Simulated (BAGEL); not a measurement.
# HF/3-21G (density fitting with cc-pvqz-jkfit) run of C4H10O (SMILES CCOCC)

What is the vertical ionisation energy of C4H10O at HF/3-21G (density fitting with cc-pvqz-jkfit)? 

Program for the calculation: BAGEL 1.2.2.

## Step 1: The molecule

C4H10O: 15 atoms, total charge 0, spin state singlet. SMILES: `CCOCC`. The shape is that of a PBE0-D4/def2-TZVP optimisation. This is one conformer, not always the lowest.

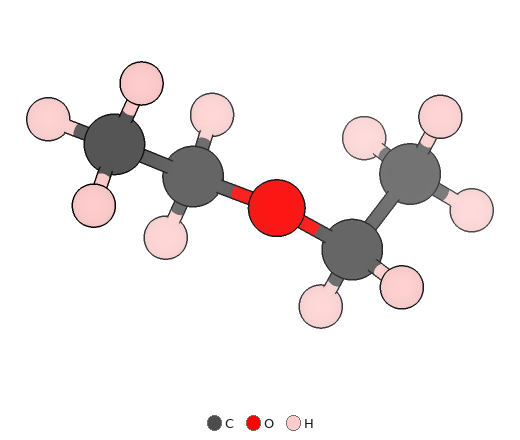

The structure, seen from a chosen angle (carbon dark grey, oxygen red, hydrogen pink).

## Step 2: The energy at HF/3-21G (density fitting with cc-pvqz-jkfit)

hf.json

```json
{ "bagel": [

{
  "title": "molecule",
  "basis": "3-21g",
  "df_basis": "cc-pvqz-jkfit",
  "angstrom": true,
  "geometry": [
    { "atom": "C", "xyz": [   -0.138800,    1.562550,   -1.750770 ] },
    { "atom": "C", "xyz": [    0.267960,    0.399650,   -0.881740 ] },
    { "atom": "O", "xyz": [   -0.808330,    0.075600,   -0.037010 ] },
    { "atom": "C", "xyz": [   -0.608370,   -1.083290,    0.735730 ] },
    { "atom": "C", "xyz": [    0.365120,   -0.895980,    1.883030 ] },
    { "atom": "H", "xyz": [   -0.391630,    2.428630,   -1.136030 ] },
    { "atom": "H", "xyz": [    0.677430,    1.841280,   -2.420910 ] },
    { "atom": "H", "xyz": [   -1.011590,    1.304830,   -2.353660 ] },
    { "atom": "H", "xyz": [    1.161450,    0.661080,   -0.297260 ] },
    { "atom": "H", "xyz": [    0.529590,   -0.473200,   -1.501080 ] },
    { "atom": "H", "xyz": [   -1.594220,   -1.348250,    1.126210 ] },
    { "atom": "H", "xyz": [   -0.277960,   -1.910550,    0.088510 ] },
    { "atom": "H", "xyz": [    0.049820,   -0.065040,    2.517850 ] },
    { "atom": "H", "xyz": [    1.379780,   -0.696000,    1.532760 ] },
    { "atom": "H", "xyz": [    0.399770,   -1.801300,    2.494370 ] }
  ]
},
{ "title": "hf" },
{ "title": "print", "file": "orbitals.molden", "orbitals": true }

]}
```

The run is started by

```bash
$ BAGEL_NUM_THREADS=1 BAGEL hf.json > hf.out
```

The log of the run:

```text
* using 1 threads per process

  ===============================================================
  ===============================================================

  *** Geometry ***

  { "atom" : "C", "xyz" : [     -0.262294,      2.952792,     -3.308476 ] },
  { "atom" : "C", "xyz" : [      0.506371,      0.755229,     -1.666247 ] },
  { "atom" : "O", "xyz" : [     -1.527522,      0.142863,     -0.069939 ] },
  { "atom" : "C", "xyz" : [     -1.149653,     -2.047121,      1.390328 ] },
  { "atom" : "C", "xyz" : [      0.689977,     -1.693157,      3.558411 ] },
  { "atom" : "H", "xyz" : [     -0.740073,      4.589446,     -2.146786 ] },
  { "atom" : "H", "xyz" : [      1.280157,      3.479515,     -4.574857 ] },
  { "atom" : "H", "xyz" : [     -1.911628,      2.465771,     -4.447773 ] },
  { "atom" : "H", "xyz" : [      2.194822,      1.249260,     -0.561740 ] },
  { "atom" : "H", "xyz" : [      1.000780,     -0.894218,     -2.836630 ] },
  { "atom" : "H", "xyz" : [     -3.012639,     -2.547823,      2.128228 ] },
  { "atom" : "H", "xyz" : [     -0.525268,     -3.610416,      0.167260 ] },
  { "atom" : "H", "xyz" : [      0.094146,     -0.122908,      4.758047 ] },
  { "atom" : "H", "xyz" : [      2.607406,     -1.315249,      2.896497 ] },
  { "atom" : "H", "xyz" : [      0.755456,     -3.403964,      4.713676 ] },

  Number of auxiliary basis functions:     1040

  Since a DF basis is specified, we compute 2- and 3-index integrals:
    o Being stored without compression. Storage requirement is 0.035 GB

  Number of basis functions:       65
  Number of electrons      :       42

    * METHOD: MOLECULE                             3.40

  *** RHF ***

  === Nuclear Repulsion ===
   192.4819320465

      * DIIS with orbital gradients will be used.

  === RHF iteration (3-21g) ===
      0       -230.75013212          0.01767697           0.36
      1       -230.84029143          0.00723400           0.36
      2       -230.85582617          0.00203321           0.38
      3       -230.85717722          0.00036141           0.36
      4       -230.85722669          0.00007072           0.36
      5       -230.85723006          0.00001097           0.36
      6       -230.85723016          0.00000329           0.36
      7       -230.85723017          0.00000100           0.37
      8       -230.85723017          0.00000022           0.36
      9       -230.85723017          0.00000007           0.36
     10       -230.85723017          0.00000003           0.36
     11       -230.85723017          0.00000001           0.36
    * SCF iteration converged.

    * Permanent dipole moment:
           (   -0.525322,     0.328426,    -0.004727) a.u.

    * METHOD: HF                                   5.24

    * METHOD: PRINT                                0.05

  ===============================================================
```

Run time: 9.3 s. Hardware: 1 thread of AMD EPYC, shared host; peak memory 0.17 GiB.

## Step 3: The doublet cation, same level

Edit hf.json of step 2 so:

```diff
@@ -25,3 +25,3 @@
 },
-{ "title": "hf" },
+{ "title": "uhf", "charge": 1, "nopen": 1 },
 { "title": "print", "file": "orbitals.molden", "orbitals": true }
```

The run is started by

```bash
$ BAGEL_NUM_THREADS=1 BAGEL hf.json > hf.out
```

The log of the run:

```text
* using 1 threads per process

  ===============================================================
  ===============================================================

  *** Geometry ***

  { "atom" : "C", "xyz" : [     -0.262294,      2.952792,     -3.308476 ] },
  { "atom" : "C", "xyz" : [      0.506371,      0.755229,     -1.666247 ] },
  { "atom" : "O", "xyz" : [     -1.527522,      0.142863,     -0.069939 ] },
  { "atom" : "C", "xyz" : [     -1.149653,     -2.047121,      1.390328 ] },
  { "atom" : "C", "xyz" : [      0.689977,     -1.693157,      3.558411 ] },
  { "atom" : "H", "xyz" : [     -0.740073,      4.589446,     -2.146786 ] },
  { "atom" : "H", "xyz" : [      1.280157,      3.479515,     -4.574857 ] },
  { "atom" : "H", "xyz" : [     -1.911628,      2.465771,     -4.447773 ] },
  { "atom" : "H", "xyz" : [      2.194822,      1.249260,     -0.561740 ] },
  { "atom" : "H", "xyz" : [      1.000780,     -0.894218,     -2.836630 ] },
  { "atom" : "H", "xyz" : [     -3.012639,     -2.547823,      2.128228 ] },
  { "atom" : "H", "xyz" : [     -0.525268,     -3.610416,      0.167260 ] },
  { "atom" : "H", "xyz" : [      0.094146,     -0.122908,      4.758047 ] },
  { "atom" : "H", "xyz" : [      2.607406,     -1.315249,      2.896497 ] },
  { "atom" : "H", "xyz" : [      0.755456,     -3.403964,      4.713676 ] },

  Number of auxiliary basis functions:     1040

  Since a DF basis is specified, we compute 2- and 3-index integrals:
    o Being stored without compression. Storage requirement is 0.035 GB

  Number of basis functions:       65
  Number of electrons      :       42

    * METHOD: MOLECULE                             3.20

  *** Open-shell HF ***

  === Nuclear Repulsion ===
   192.4819320465

      * DIIS with orbital gradients will be used.

  === UHF iteration (3-21g) ===
      0       -230.39902247          0.02981041           0.61
      1       -230.50516256          0.01363084           0.60
      2       -230.52982558          0.00664908           0.64
      3       -230.53994895          0.00421532           0.61
      4       -230.54813483          0.00191454           0.63
      5       -230.55034762          0.00063298           0.65
      6       -230.55056039          0.00015704           0.62
      7       -230.55058138          0.00006784           0.61
      8       -230.55058681          0.00005030           0.70
      9       -230.55059048          0.00003925           0.65
     10       -230.55059315          0.00002663           0.59
     11       -230.55059433          0.00001932           0.60
     12       -230.55059503          0.00001454           0.60
     13       -230.55059567          0.00000733           0.61
     14       -230.55059578          0.00000248           0.61
     15       -230.55059580          0.00000122           0.63
     16       -230.55059582          0.00000075           0.59
     17       -230.55059583          0.00000053           0.63
     18       -230.55059583          0.00000032           0.60
     19       -230.55059583          0.00000020           0.63
     20       -230.55059583          0.00000014           0.61
     21       -230.55059583          0.00000009           0.60
     22       -230.55059583          0.00000005           0.59
     23       -230.55059583          0.00000003           0.60
     24       -230.55059583          0.00000001           0.62
     25       -230.55059583          0.00000001           0.62
    * SCF iteration converged.

    * S^2 (UHF) is 0.7608

    * Permanent dipole moment:
           (   -0.337995,     0.620134,    -0.038366) a.u.

    * METHOD: UHF                                 16.77

    * METHOD: PRINT                                0.03

  ===============================================================
```

Run time: 21 s. Hardware: 1 thread of AMD EPYC, shared host; peak memory 0.17 GiB.

## Step 4: What came out

At HF/3-21G (density fitting with cc-pvqz-jkfit):

| quantity | value |
| --- | --- |
| singlet C4H10O: total energy | -230.85723 Eh |
| singlet C4H10O: dipole moment | 1.57 D |
| singlet C4H10O: HOMO energy | -10.89 eV |
| singlet C4H10O: LUMO energy | 7.06 eV |
| singlet C4H10O: HOMO–LUMO gap | 17.95 eV |
| doublet cation: total energy | -230.55060 Eh |
| doublet cation: ⟨S²⟩ | 0.761 |
| vertical ionisation energy (to the doublet cation) | 8.344 eV |

In words: Removing an electron at fixed nuclei costs 8.34 eV (805 kJ/mol). The negative HOMO energy of the first species, 10.89 eV, lies 2.55 eV above that difference.
